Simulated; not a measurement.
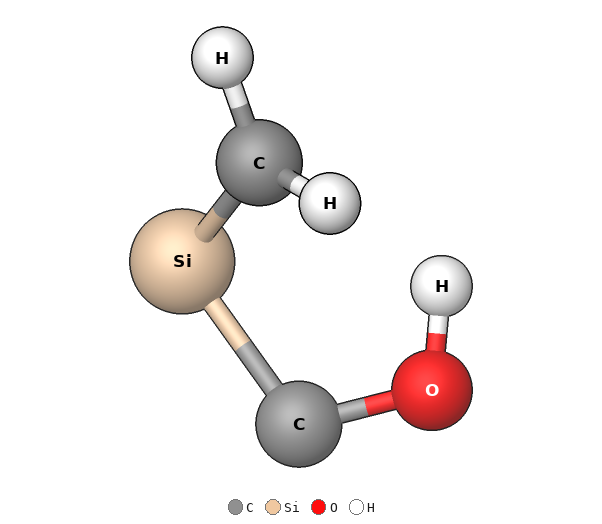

Charge −1, singlet. The computed structure is the end point of a PBE0-D4/def2-TZVPD optimisation. No frequency run is at hand to confirm it as a minimum. Method: RKS r2SCAN-D4/def2-TZVPPD.

Estimate the dispersion correction.

−3.8 kJ/mol.

Run time: the r2SCAN-D4/def2-TZVPPD run behind this (7 atoms in its input) took 5.5 s of wall time on 2 threads of Arm Neoverse V2. The host was shared with other jobs. The program was a development build.
